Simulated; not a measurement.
A series of calculations on B₂H₂BrCl

Part 1: Relaxation

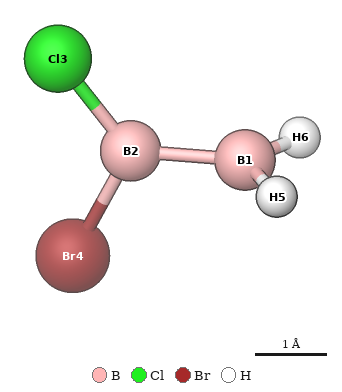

B₂H₂BrCl, before the relaxation. The picture is a ball-and-stick view, seen from a free direction.

The run was meant to prepare an end point of a later path (torsion) calculation, from a guessed geometry; whether the relaxed structure still is that end point isn't judged here.

Theory: RKS PBE-D4/def2-SVP.

Input
```yaml
crystal:
  periodic: [false, false, false]
  atoms:
    - { symbol: B, position_ang: [-0.72673, 0.22045, 0.53888] }
    - { symbol: B, position_ang: [0.62752, -0.06569, -0.34942] }
    - { symbol: Cl, position_ang: [2.13084, 0.77615, -0.28626] }
    - { symbol: Br, position_ang: [0.50097, -1.49973, -1.59989] }
    - { symbol: H, position_ang: [-1.5875, 0.916, 0.15705] }
    - { symbol: H, position_ang: [-0.94509, -0.34718, 1.53964] }
basis:
  gaussian: { orbitals: def2-SVP }
hamiltonian:
  xc: pbe
  dispersion: d4
relax:
  f_tol: 0.015
  max_steps: 40
output:
  orbitals: {}
```

Launched with:
```bash
dft run input.yaml --threads 1 --pin off --max-ram 2048MiB --backend cpu --events-out ev --progress --plain --runs-dir out
```

Q: Predict the outcome.

A: The atom that moves furthest after the best rigid fit is Br4 (0.091 Å). Largest moves by element: Br 0.091 Å, Cl 0.081 Å, H 0.058 Å, B 0.055 Å. Among the contacts that change: B1–H5 1.171 → 1.218 Å, B2–Br4 1.907 → 1.939 Å, B2–Cl3 1.724 → 1.751 Å, B1–B2 1.645 → 1.664 Å. Bond angles that change, for instance: B1–B2–Br4 115.5° → 109.2°, Cl3–B2–Br4 116.7° → 120.6°, B1–B2–Cl3 127.8° → 130.2°. Over 7 geometry steps the energy falls by 9.54 kJ/mol. The largest force component goes from 1 to 0.011 eV/Å.

Step by step:

| step | E − E(0), kJ/mol | largest force component, eV/Å |
| --- | --- | --- |
| 0 | 0.00 | 1.0468 |
| 1 | -7.50 | 0.3458 |
| 2 | -9.26 | 0.1482 |
| 3 | -9.40 | 0.0489 |
| 4 | -9.43 | 0.0281 |
| 5 | -9.46 | 0.0511 |
| 6 | -9.52 | 0.0133 |
| 7 | -9.54 | 0.0111 |

The structure at the end:

```xyz
6

B    -0.7271    0.2049    0.5253
B     0.6722   -0.0341   -0.3426
Cl    2.2006    0.8169   -0.2797
Br    0.4155   -1.5113   -1.5719
H    -1.6183    0.9233    0.1083
H    -0.9428   -0.3997    1.5606
```

The end point in the same view:

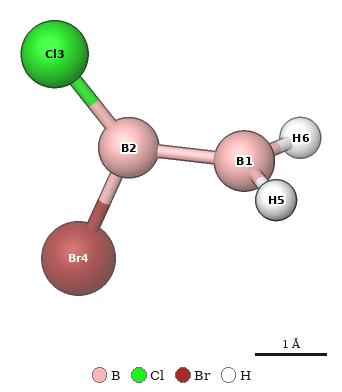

Part 2: Relaxation

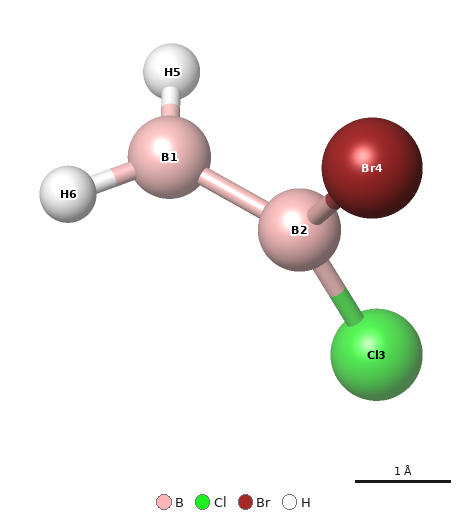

Starting structure of B₂H₂BrCl. The picture is a ball-and-stick view, seen from a free direction.

The run was meant to prepare an end point of a later path (torsion) calculation, from a guessed geometry; whether the relaxed structure still is that end point isn't judged here.

Computed with RKS PBE-D4/def2-SVP.

Input file:
```yaml
crystal:
  periodic: [false, false, false]
  atoms:
    - { symbol: B, position_ang: [-0.72673, 0.22045, 0.53888] }
    - { symbol: B, position_ang: [0.62752, -0.06569, -0.34942] }
    - { symbol: Cl, position_ang: [0.86537, -1.27542, -1.55467] }
    - { symbol: Br, position_ang: [2.10559, 1.08279, 0.01454] }
    - { symbol: H, position_ang: [-1.5875, 0.916, 0.15705] }
    - { symbol: H, position_ang: [-0.94509, -0.34718, 1.53964] }
basis:
  gaussian: { orbitals: def2-SVP }
hamiltonian:
  xc: pbe
  dispersion: d4
relax:
  f_tol: 0.015
  max_steps: 40
```

Launched with:
```bash
dft run input.yaml --threads 1 --pin off --max-ram 2048MiB --backend cpu --events-out ev --progress --plain --runs-dir out
```

### Predict the outcome.

After 9 geometry steps the energy has fallen by 2.58 kcal/mol. Largest force component: 1.1 eV/Å at the start, 0.0029 eV/Å at the end. The largest move after the best rigid fit is that of Br4, 0.13 Å. Largest moves by element: Br 0.13 Å, Cl 0.10 Å, H 0.09 Å, B 0.08 Å. Among the contacts that change: B1–H5 1.171 → 1.218 Å, B2–Br4 1.907 → 1.939 Å, B2–Cl3 1.724 → 1.750 Å, B1–B2 1.645 → 1.663 Å. Among the angles between lasting bonds that change: B1–B2–Br4 115.5° → 109.1°, Cl3–B2–Br4 116.7° → 120.5°, B1–B2–Cl3 127.8° → 130.4°.

The structure at the end:

```xyz
6

B    -0.7362    0.1873    0.5144
B     0.6188   -0.1262   -0.3979
Cl    0.9011   -1.3364   -1.6299
Br    2.0168    1.1241    0.0931
H    -1.5672    1.0026    0.1559
H    -0.8942   -0.3206    1.6103
```

After the run, drawn alike:

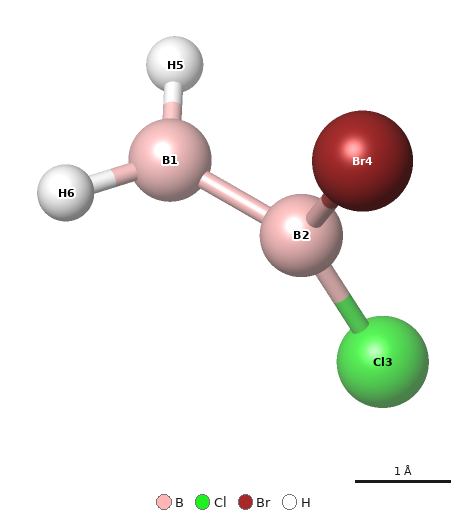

Part 3: Path

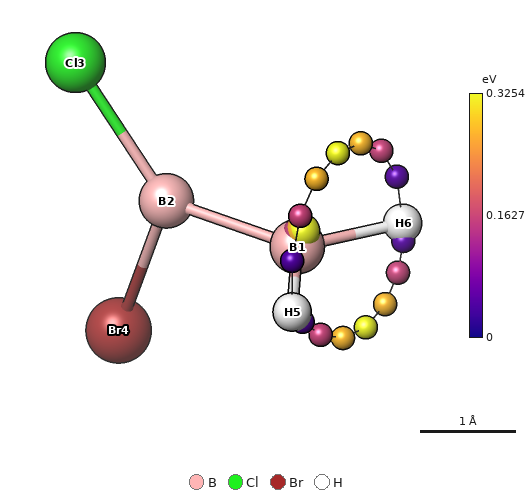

A nudged-elastic-band calculation for B₂H₂BrCl. Images are numbered from 0 (start) to 8 (end). The start is drawn whole; smaller spheres mark the moving atoms (B, H) in the later images, joined by lines and coloured by the energy of the image relative to the start. The picture is a ball-and-stick view, seen from a free direction.

The calculation used an electronic-structure code, RKS PBE-D4/def2-SVP. Run with 7 movable images; climbing image; force threshold 0.03 eV/Å; iteration limit 60; starting path by image-dependent pair potential.

Q: What moves, how far, and at what cost in energy?

A: The motion is a rotation about the B1–B2 bond by about 180°. No bond forms or breaks between the ends. Among the angles between lasting bonds that change up to the highest image: B1–B2–Br4 109.2° → 120.3°, B1–B2–Cl3 130.2° → 121.9°. The barrier is about 0.33 eV in both directions, with image 4 at the top; the ends have the same energy. The band converged in 8 iterations, with a climbing image at the top. At the top, the vibrational analysis gives one imaginary mode (282i cm⁻¹), as a transition state must have.

Wall time of the runs: PBE-D4/def2-SVP relaxation (2 runs, 6 atoms), 19 to 23 s each; PBE-D4/def2-SVP vibrational analysis, 53 s; PBE-D4/def2-SVP path search (6 atoms), 2.1 min. They ran on one thread of Intel Xeon Platinum 8375C (Ice Lake). Each time covers all that its run computed. The hosts were shared with other jobs. The program was a development build.
